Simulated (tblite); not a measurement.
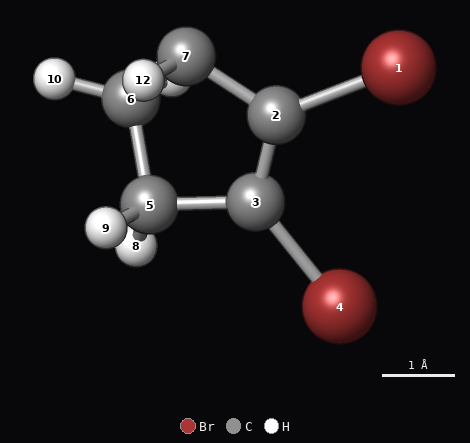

Figure 1. The starting structure (ball-and-stick view, seen at a tilt; atoms are numbered from 1 in the order of the input). Bond lengths as drawn: Br–C 1.90 to 1.91 Å, C–C 1.35 to 1.52 Å and C–H 1.10 to 1.13 Å.

Run report: C5H5Br2, geometry relaxation (part 1 of 3)

C5H5Br2, multiplicity 2, SMILES BrC1=C(Br)CC[CH]1, computed with GFN2-xTB geometry optimisation, gas phase (tblite 0.8.0).

It belongs to a series of runs on one base structure; here: H removed from sp3 C.

## Input
```
{"job": {"kind": "relax", "xc": "GFN2-xTB", "basis": "xTB"}, "charge": 0, "multiplicity": 2}
Br     0.227200     3.214500    -0.011300
C      0.072500     1.309400     0.072300
C      1.059100     0.395400     0.053800
Br     2.936900     0.660600    -0.106100
C      0.429200    -0.961200     0.161300
C     -0.912100    -0.683900    -0.495300
C     -1.250400     0.618900     0.204500
H      0.994600    -1.682100    -0.463500
H      0.262900    -1.292500     1.192700
H     -1.657800    -1.475400    -0.344700
H     -0.748000    -0.413500    -1.573000
H     -1.412900     0.309000     1.283300
```

The first line tells a small driver script what to run in tblite; the rest is the geometry in Å.

Run on 1 CPU thread, shared host.

Command:
```bash
OMP_NUM_THREADS=1 python <driver script> task.json out
```

## What the program printed
```
step      E/eV     max force
  0    -579.50756    2.472
  1    -579.69234    1.296
  2    -579.80015    1.136
  3    -579.86765    1.042
  4    -579.96108    1.102
  5    -580.03580    1.017
  6    -580.11465    0.932
  7    -580.19140    1.007
  8    -580.27110    1.013
  9    -580.36514    1.028
 10    -580.48523    0.971
 11    -580.62236    1.061
 12    -580.75185    0.936
 13    -580.73064    2.707
 14    -580.88174    1.015
 15    -580.91871    0.683
 16    -580.98799    0.575
 17    -581.01713    0.586
 18    -581.04856    0.448
 19    -581.06809    0.492
 20    -581.08372    0.344
 21    -581.10345    0.586
 22    -581.12473    0.549
 23    -581.14085    0.364
 24    -581.15161    0.319
 25    -581.16261    0.353
 26    -581.17199    0.297
 27    -581.17772    0.162
 28    -581.18056    0.145
 29    -581.18291    0.144
 30    -581.18585    0.171
 31    -581.18922    0.176
 32    -581.19250    0.175
 33    -581.19574    0.192
 34    -581.19963    0.214
 35    -581.20497    0.253
 36    -581.21173    0.296
 37    -581.21892    0.221
 38    -581.22411    0.181
 39    -581.22774    0.141
 40    -581.22948    0.134
 41    -581.23088    0.112
 42    -581.23262    0.113
 43    -581.23452    0.104
 44    -581.23614    0.089
 45    -581.23718    0.080
 46    -581.23790    0.074
 47    -581.23850    0.064
 48    -581.23901    0.070
 49    -581.23945    0.054
 50    -581.23981    0.055
 51    -581.24016    0.060
 52    -581.24053    0.045
 53    -581.24085    0.032
 54    -581.24104    0.026
 55    -581.24112    0.023
 56    -581.24116    0.021
 57    -581.24122    0.019
 58    -581.24127    0.022
 59    -581.24130    0.010
 60    -581.24131    0.006
```

## Trajectory as extended XYZ (Å, eV, eV/Å), 61 frames, from step=0 to step=60
```
12
Properties=species:S:1:pos:R:3:forces:R:3 step=0 energy=-579.50756
Br    0.2272    3.2145   -0.0113    0.0670  -0.5900   0.0870
C     0.0725    1.3094    0.0723   -0.5900   0.7410   0.2820
C     1.0591    0.3954    0.0538   -0.0100   0.4750   0.1010
Br    2.9369    0.6606   -0.1061   -0.5220  -0.0170   0.1090
C     0.4292   -0.9612    0.1613    0.8990  -0.8280  -1.1830
C    -0.9121   -0.6839   -0.4953   -1.0550   0.6570  -0.8060
C    -1.2504    0.6189    0.2045    1.7120  -1.1230   1.3860
H     0.9946   -1.6821   -0.4635   -0.0990   0.0010   0.7560
H     0.2629   -1.2925    1.1927    0.3660  -0.0390  -0.1880
H    -1.6578   -1.4754   -0.3447    0.2590   0.2480  -0.2600
H    -0.7480   -0.4135   -1.5730   -0.3030  -0.7650   0.7100
H    -1.4129    0.3090    1.2833   -0.7240   1.2400  -0.9940
12
Properties=species:S:1:pos:R:3:forces:R:3 step=1 energy=-579.69234
Br    0.2282    3.2060   -0.0101    0.0400  -0.3460   0.1030
C     0.0641    1.3200    0.0764   -0.0040   0.1130   0.3230
C     1.0590    0.4022    0.0552   -0.2710   0.3510  -0.0030
Br    2.9294    0.6603   -0.1046   -0.3890   0.0350   0.0800
C     0.4420   -0.9731    0.1444   -0.0120   0.0970  -0.4230
C    -0.9272   -0.6745   -0.5068   -0.1420   0.1180  -0.0010
C    -1.2259    0.6029    0.2243    1.0760  -0.4790   0.5410
H     0.9932   -1.6821   -0.4527    0.3150  -0.4710   0.2110
H     0.2681   -1.2930    1.1900    0.3920   0.0060  -0.4830
H    -1.6541   -1.4719   -0.3485    0.0560   0.1400  -0.2250
H    -0.7523   -0.4244   -1.5629   -0.3020  -0.4940   0.1460
H    -1.4232    0.3267    1.2691   -0.7590   0.9300  -0.2690
12
Properties=species:S:1:pos:R:3:forces:R:3 step=2 energy=-579.80015
Br    0.2294    3.1948   -0.0072    0.0190  -0.0480   0.1240
C     0.0612    1.3263    0.0856    0.1820   0.0110   0.3190
C     1.0524    0.4130    0.0557    0.0770  -0.1200  -0.1060
Br    2.9174    0.6611   -0.1021   -0.2330   0.0790   0.0420
C     0.4460   -0.9746    0.1285   -0.1420   0.2540  -0.1210
C    -0.9356   -0.6685   -0.5106    0.3730  -0.3320   0.3770
C    -1.1916    0.5859    0.2440    0.2130   0.1650  -0.1930
H     1.0004   -1.6935   -0.4440    0.3900  -0.4560   0.0000
H     0.2794   -1.2931    1.1773    0.3430   0.0220  -0.4870
H    -1.6515   -1.4673   -0.3552   -0.1230   0.0190  -0.1170
H    -0.7611   -0.4401   -1.5559   -0.2650  -0.2360  -0.2670
H    -1.4451    0.3553    1.2578   -0.8330   0.6430   0.4270
12
Properties=species:S:1:pos:R:3:forces:R:3 step=3 energy=-579.86765
Br    0.2306    3.1870   -0.0030    0.0220   0.1890   0.1480
C     0.0614    1.3321    0.0971    0.3790  -0.2350   0.2630
C     1.0514    0.4166    0.0540    0.1340  -0.2150  -0.1770
Br    2.9057    0.6630   -0.0998   -0.0260   0.1100   0.0090
C     0.4483   -0.9733    0.1148    0.0520   0.0460  -0.0420
C    -0.9354   -0.6706   -0.5075    0.5360  -0.3810   0.2850
C    -1.1667    0.5782    0.2533   -0.4480   0.3750  -0.1670
H     1.0110   -1.7076   -0.4374    0.3180  -0.2770  -0.0560
H     0.2926   -1.2928    1.1613    0.2780   0.0110  -0.3410
H    -1.6521   -1.4641   -0.3614   -0.2150  -0.0830   0.0130
H    -0.7714   -0.4543   -1.5560   -0.2410  -0.1120  -0.3020
H    -1.4744    0.3852    1.2584   -0.7890   0.5710   0.3690
12
Properties=species:S:1:pos:R:3:forces:R:3 step=4 energy=-579.96108
Br    0.2331    3.1793    0.0069    0.0470   0.4160   0.1940
C     0.0702    1.3354    0.1206    0.1750  -0.3930   0.2000
C     1.0526    0.4188    0.0474    0.3450  -0.4770  -0.2690
Br    2.8876    0.6685   -0.0961    0.3570   0.1590  -0.0500
C     0.4575   -0.9749    0.0901    0.3450  -0.2230   0.0670
C    -0.9256   -0.6797   -0.5004    0.3270  -0.2480   0.1350
C    -1.1386    0.5722    0.2695   -1.0270   0.4000  -0.0160
H     1.0331   -1.7334   -0.4268    0.2120  -0.0070  -0.1900
H     0.3192   -1.2923    1.1304    0.1730  -0.0390  -0.0020
H    -1.6574   -1.4611   -0.3701   -0.1820  -0.1410   0.2080
H    -0.7930   -0.4799   -1.5601   -0.1790   0.0650  -0.1920
H    -1.5374    0.4464    1.2625   -0.5940   0.4870  -0.0840
12
Properties=species:S:1:pos:R:3:forces:R:3 step=5 energy=-580.03580
Br    0.2364    3.1792    0.0194    0.0700   0.3640   0.2460
C     0.0784    1.3323    0.1452   -0.0190  -0.5860   0.1340
C     1.0602    0.4119    0.0367    0.2050  -0.3430  -0.2890
Br    2.8782    0.6762   -0.0937    0.6490   0.1920  -0.0950
C     0.4722   -0.9804    0.0689    0.4500  -0.4000   0.0910
C    -0.9138   -0.6907   -0.4921   -0.0580  -0.0020   0.0040
C    -1.1295    0.5721    0.2850   -0.9760   0.2850   0.0090
H     1.0565   -1.7565   -0.4209    0.1110   0.1810  -0.3110
H     0.3460   -1.2929    1.1036    0.1050  -0.1080   0.3230
H    -1.6644   -1.4604   -0.3741   -0.0460  -0.1460   0.3570
H    -0.8154   -0.5017   -1.5660   -0.1110   0.1830   0.0590
H    -1.6035    0.5102    1.2620   -0.3790   0.3800  -0.5290
12
Properties=species:S:1:pos:R:3:forces:R:3 step=6 energy=-580.11465
Br    0.2409    3.1845    0.0368    0.0810   0.0360   0.3100
C     0.0857    1.3176    0.1727   -0.2980  -0.4220   0.0430
C     1.0702    0.3998    0.0207    0.1430  -0.1660  -0.2380
Br    2.8813    0.6877   -0.0931    0.6920   0.1950  -0.1190
C     0.4935   -0.9918    0.0499    0.2510  -0.3690   0.1000
C    -0.9040   -0.7016   -0.4824   -0.4230   0.2040  -0.0590
C    -1.1356    0.5771    0.2987   -0.4840   0.0590  -0.0760
H     1.0827   -1.7772   -0.4217    0.0240   0.2700  -0.4210
H     0.3753   -1.2956    1.0827    0.0820  -0.1730   0.5300
H    -1.6717   -1.4622   -0.3715    0.1280  -0.1300   0.4630
H    -0.8400   -0.5201   -1.5706   -0.0290   0.2570   0.3510
H    -1.6772    0.5812    1.2517   -0.1680   0.2400  -0.8850
12
Properties=species:S:1:pos:R:3:forces:R:3 step=7 energy=-580.19140
Br    0.2462    3.1898    0.0575    0.0780  -0.3350   0.3610
C     0.0866    1.2969    0.1961   -0.3200  -0.2080  -0.0920
C     1.0822    0.3851    0.0025   -0.0230   0.1380  -0.0940
Br    2.8978    0.7013   -0.0951    0.4410   0.1500  -0.1150
C     0.5132   -1.0061    0.0383   -0.0780  -0.1950   0.1000
C    -0.9018   -0.7086   -0.4731   -0.5210   0.2630  -0.0020
C    -1.1523    0.5847    0.3046    0.2230  -0.1640  -0.2240
H     1.1057   -1.7897   -0.4325   -0.0800   0.2770  -0.4370
H     0.4010   -1.3013    1.0756    0.1040  -0.1980   0.4840
H    -1.6756   -1.4667   -0.3595    0.2320  -0.1190   0.4900
H    -0.8606   -0.5288   -1.5689    0.0280   0.2620   0.5240
H    -1.7412    0.6429    1.2283   -0.0830   0.1280  -0.9950
12
Properties=species:S:1:pos:R:3:forces:R:3 step=8 energy=-580.27110
Br    0.2526    3.1893    0.0844    0.0610  -0.6040   0.3930
C     0.0831    1.2721    0.2152   -0.1780   0.1470  -0.2330
C     1.0936    0.3729   -0.0164   -0.1010   0.2500   0.0830
Br    2.9225    0.7170   -0.0996    0.0150   0.0700  -0.0970
C     0.5284   -1.0221    0.0320   -0.3320   0.0870   0.1060
C    -0.9069   -0.7119   -0.4625   -0.3540   0.1410   0.1310
C    -1.1677    0.5912    0.3024    0.7110  -0.3260  -0.2320
H     1.1252   -1.7953   -0.4528   -0.2170   0.2620  -0.3670
H     0.4266   -1.3105    1.0787    0.1390  -0.1860   0.2410
H    -1.6756   -1.4743   -0.3376    0.2420  -0.1080   0.4580
H    -0.8786   -0.5299   -1.5584    0.0510   0.2120   0.5280
H    -1.8020    0.7008    1.1886   -0.0390   0.0540  -1.0110
12
Properties=species:S:1:pos:R:3:forces:R:3 step=9 energy=-580.36514
Br    0.2610    3.1784    0.1225    0.0380  -0.7060   0.4040
C     0.0775    1.2471    0.2308    0.1030   0.4560  -0.3540
C     1.1053    0.3622   -0.0360   -0.1860   0.2550   0.2690
Br    2.9506    0.7359   -0.1068   -0.4400  -0.0320  -0.0710
C     0.5392   -1.0377    0.0285   -0.3820   0.3350   0.0760
C    -0.9172   -0.7144   -0.4473   -0.0110  -0.1030   0.2810
C    -1.1754    0.5937    0.2951    0.8430  -0.3340  -0.0420
H     1.1418   -1.7951   -0.4835   -0.4080   0.2730  -0.2090
H     0.4574   -1.3246    1.0869    0.1600  -0.1480  -0.1000
H    -1.6715   -1.4856   -0.3029    0.1820  -0.0940   0.3910
H    -0.8975   -0.5258   -1.5374    0.0450   0.1090   0.3820
H    -1.8700    0.7653    1.1240    0.0560  -0.0120  -1.0260
12
Properties=species:S:1:pos:R:3:forces:R:3 step=10 energy=-580.48523
Br    0.2716    3.1521    0.1764    0.0190  -0.5850   0.3780
C     0.0730    1.2254    0.2394    0.3570   0.6850  -0.3730
C     1.1153    0.3538   -0.0531   -0.1850   0.1340   0.4150
Br    2.9777    0.7574   -0.1176   -0.8470  -0.1450  -0.0370
C     0.5452   -1.0504    0.0283   -0.2360   0.4860   0.0050
C    -0.9301   -0.7191   -0.4242    0.4270  -0.3880   0.3980
C    -1.1733    0.5912    0.2853    0.6420  -0.1640   0.2350
H     1.1497   -1.7851   -0.5258   -0.5910   0.2690   0.0170
H     0.4950   -1.3447    1.0983    0.1530  -0.0840  -0.4840
H    -1.6626   -1.5019   -0.2513    0.0760  -0.0700   0.2840
H    -0.9170   -0.5157   -1.5037    0.0020  -0.0780   0.1140
H    -1.9433    0.8363    1.0220    0.1830  -0.0600  -0.9520
12
Properties=species:S:1:pos:R:3:forces:R:3 step=11 energy=-580.62236
Br    0.2831    3.1120    0.2405    0.0300  -0.1500   0.3230
C     0.0730    1.2165    0.2380    0.4500   0.5940  -0.2600
C     1.1212    0.3490   -0.0617   -0.0840  -0.0160   0.4570
Br    2.9913    0.7765   -0.1303   -1.0370  -0.2250  -0.0040
C     0.5467   -1.0552    0.0300    0.0240   0.4480  -0.0680
C    -0.9385   -0.7293   -0.3938    0.7680  -0.5280   0.3890
C    -1.1590    0.5847    0.2792    0.0890   0.1530   0.5020
H     1.1423   -1.7649   -0.5712   -0.6530   0.2020   0.2100
H     0.5347   -1.3683    1.1050    0.1170  -0.0110  -0.7580
H    -1.6499   -1.5207   -0.1892   -0.0200  -0.0320   0.1740
H    -0.9350   -0.5041   -1.4633   -0.0670  -0.3240  -0.1420
H    -2.0087    0.9032    0.8906    0.3810  -0.1100  -0.8230
12
Properties=species:S:1:pos:R:3:forces:R:3 step=12 energy=-580.75185
Br    0.2927    3.0720    0.2981    0.0910   0.5960   0.2690
C     0.0781    1.2248    0.2232    0.1860   0.0420  -0.0280
C     1.1211    0.3497   -0.0548    0.0870  -0.1320   0.3690
Br    2.9813    0.7850   -0.1417   -0.9070  -0.2290   0.0120
C     0.5425   -1.0480    0.0351    0.3110   0.1960  -0.1210
C    -0.9356   -0.7437   -0.3636    0.7390  -0.3170   0.2880
C    -1.1407    0.5794    0.2810    0.0520   0.2210   0.2770
H     1.1141   -1.7365   -0.6062   -0.4920   0.0410   0.2630
H     0.5629   -1.3885    1.1028    0.0920   0.0370  -0.7850
H    -1.6360   -1.5370   -0.1318   -0.0470   0.0220   0.0800
H    -0.9446   -0.4957   -1.4276   -0.1440  -0.5630  -0.2560
H    -2.0346    0.9379    0.7595    0.0330   0.0870  -0.3680
12
Properties=species:S:1:pos:R:3:forces:R:3 step=13 energy=-580.73064
Br    0.3076    3.0405    0.3729    0.1560   1.0600   0.2620
C     0.0868    1.2217    0.2357    0.3830  -0.1980  -0.0210
C     1.1293    0.3434   -0.0579    0.0290  -0.0500   0.3410
Br    2.9614    0.8012   -0.1514   -0.5510  -0.1980   0.0050
C     0.5591   -1.0498    0.0171    0.2940   0.0790   0.1140
C    -0.9221   -0.7662   -0.3244    0.3880   0.0820  -0.1130
C    -1.1106    0.5743    0.2982   -2.4780   0.8470   0.6850
H     1.1074   -1.7308   -0.6363   -0.3090  -0.1010   0.0450
H     0.6199   -1.4103    1.0717    0.0470   0.0160  -0.5920
H    -1.6273   -1.5524   -0.0749    0.0570   0.0570   0.1240
H    -0.9790   -0.5145   -1.3958   -0.1320  -0.6620  -0.0650
H    -2.1313    1.0422    0.6190    2.1150  -0.9320  -0.7860
12
Properties=species:S:1:pos:R:3:forces:R:3 step=14 energy=-580.88174
Br    0.3045    3.0588    0.3550    0.1550   0.9760   0.2310
C     0.0894    1.2363    0.2161   -0.2460  -0.2910   0.2160
C     1.1217    0.3510   -0.0355    0.0680  -0.1000   0.1620
Br    2.9333    0.7839   -0.1487   -0.1000  -0.0740  -0.0260
C     0.5508   -1.0351    0.0271    0.2810  -0.0540  -0.0040
C    -0.9103   -0.7633   -0.3313   -0.1270   0.2910  -0.0770
C    -1.1176    0.5790    0.3005   -0.2760   0.0550  -0.0620
H     1.0798   -1.7212   -0.6204   -0.0080  -0.2500  -0.1560
H     0.5953   -1.4029    1.0641    0.1060  -0.0790  -0.1670
H    -1.6256   -1.5464   -0.0878    0.1300   0.0860   0.1150
H    -0.9626   -0.5194   -1.4060   -0.1200  -0.6000  -0.0110
H    -2.0575    0.9787    0.6407    0.1370   0.0410  -0.2220
12
Properties=species:S:1:pos:R:3:forces:R:3 step=15 energy=-580.91871
Br    0.3100    3.0688    0.3743    0.1210   0.6440   0.1940
C     0.0885    1.2312    0.2198   -0.2260   0.0130   0.2500
C     1.1244    0.3478   -0.0323   -0.0570   0.0340   0.1770
Br    2.9271    0.7853   -0.1514    0.0220  -0.0470  -0.0280
C     0.5570   -1.0348    0.0260    0.1500  -0.1280  -0.1320
C    -0.9083   -0.7638   -0.3238   -0.2030   0.2190  -0.0540
C    -1.1226    0.5816    0.3021   -0.0520   0.0100  -0.1630
H     1.0759   -1.7222   -0.6302   -0.0040  -0.2080  -0.1360
H     0.6071   -1.4087    1.0556    0.1100  -0.1220  -0.0360
H    -1.6214   -1.5486   -0.0730    0.1590   0.1080   0.1150
H    -0.9702   -0.5312   -1.3996   -0.1070  -0.5620  -0.0240
H    -2.0664    0.9941    0.6065    0.0870   0.0410  -0.1610
12
Properties=species:S:1:pos:R:3:forces:R:3 step=16 energy=-580.98799
Br    0.3309    3.0948    0.4500    0.0240  -0.0640   0.0730
C     0.0846    1.2258    0.2356   -0.0660   0.4850   0.3010
C     1.1278    0.3432   -0.0172   -0.3270   0.2880   0.1850
Br    2.9076    0.7916   -0.1626    0.3650   0.0380  -0.0330
C     0.5758   -1.0370    0.0155   -0.2670  -0.1550  -0.1710
C    -0.9054   -0.7671   -0.2942   -0.1970   0.0330  -0.1000
C    -1.1310    0.5884    0.3043   -0.2270   0.2510  -0.2780
H     1.0592   -1.7240   -0.6689    0.0620  -0.1030  -0.1420
H     0.6542   -1.4344    1.0283    0.1030  -0.1900   0.1420
H    -1.6021   -1.5561   -0.0132    0.1220   0.0980   0.1570
H    -0.9995   -0.5791   -1.3738   -0.0990  -0.4380  -0.0730
H    -2.1009    1.0532    0.4702    0.5060  -0.2430  -0.0610
12
Properties=species:S:1:pos:R:3:forces:R:3 step=17 energy=-581.01713
Br    0.3383    3.1116    0.4734   -0.0240  -0.3030   0.0350
C     0.0797    1.2313    0.2440    0.0190   0.5180   0.2740
C     1.1231    0.3462   -0.0056   -0.2480   0.2670   0.1440
Br    2.9049    0.7914   -0.1667    0.3170   0.0420  -0.0160
C     0.5776   -1.0388    0.0118   -0.3320  -0.0560  -0.1070
C    -0.9078   -0.7647   -0.2880   -0.0730  -0.0750  -0.0660
C    -1.1373    0.5947    0.2976    0.2500   0.0990  -0.3690
H     1.0511   -1.7260   -0.6831    0.0580   0.0030  -0.0920
H     0.6670   -1.4452    1.0220    0.0790  -0.1740   0.0870
H    -1.5929   -1.5556    0.0074    0.0330   0.0660   0.1880
H    -1.0080   -0.6047   -1.3686   -0.1120  -0.3490  -0.1340
H    -2.0946    1.0591    0.4299    0.0340  -0.0390   0.0570
12
Properties=species:S:1:pos:R:3:forces:R:3 step=18 energy=-581.04856
Br    0.3509    3.1252    0.5205   -0.0740  -0.4310  -0.0110
C     0.0754    1.2458    0.2603    0.1170   0.3230   0.1890
C     1.1149    0.3534    0.0132   -0.0350   0.1360   0.0780
Br    2.9025    0.7942   -0.1746    0.1930   0.0260   0.0200
C     0.5772   -1.0413    0.0047   -0.1930   0.0700   0.0240
C    -0.9096   -0.7660   -0.2745   -0.0230  -0.1170  -0.0620
C    -1.1395    0.6045    0.2850    0.1530   0.1480  -0.3940
H     1.0374   -1.7251   -0.7110    0.0380   0.1870   0.0140
H     0.6949   -1.4672    1.0095    0.0160  -0.1060  -0.0550
H    -1.5780   -1.5572    0.0515   -0.0630   0.0740   0.2120
H    -1.0269   -0.6485   -1.3571   -0.1340  -0.2530  -0.1590
H    -2.0981    1.0815    0.3464    0.0040  -0.0580   0.1440
12
Properties=species:S:1:pos:R:3:forces:R:3 step=19 energy=-581.06809
Br    0.3553    3.1276    0.5407   -0.0770  -0.3140   0.0030
C     0.0742    1.2615    0.2728    0.1050  -0.0560   0.0520
C     1.1085    0.3613    0.0268    0.1600  -0.0080   0.0290
Br    2.9058    0.7945   -0.1778    0.0310  -0.0020   0.0550
C     0.5722   -1.0411    0.0022    0.0030   0.1860   0.0810
C    -0.9122   -0.7668   -0.2722    0.0200  -0.0470  -0.0450
C    -1.1386    0.6134    0.2687    0.3310   0.0200  -0.3640
H     1.0302   -1.7209   -0.7232    0.0310   0.2830   0.0630
H     0.7062   -1.4802    1.0029   -0.0380  -0.0450  -0.1350
H    -1.5715   -1.5548    0.0762   -0.1260   0.0850   0.2180
H    -1.0379   -0.6791   -1.3567   -0.1420  -0.1960  -0.1320
H    -2.0912    1.0840    0.3137   -0.2970   0.0930   0.1740
```

Run time: the GFN2-xTB geometry optimisation behind this (12 atoms in its input) took 0.33 s on one thread of Arm Neoverse V2, with a peak memory of 0.23 GiB. The machine was shared with other jobs, which can slow a run.
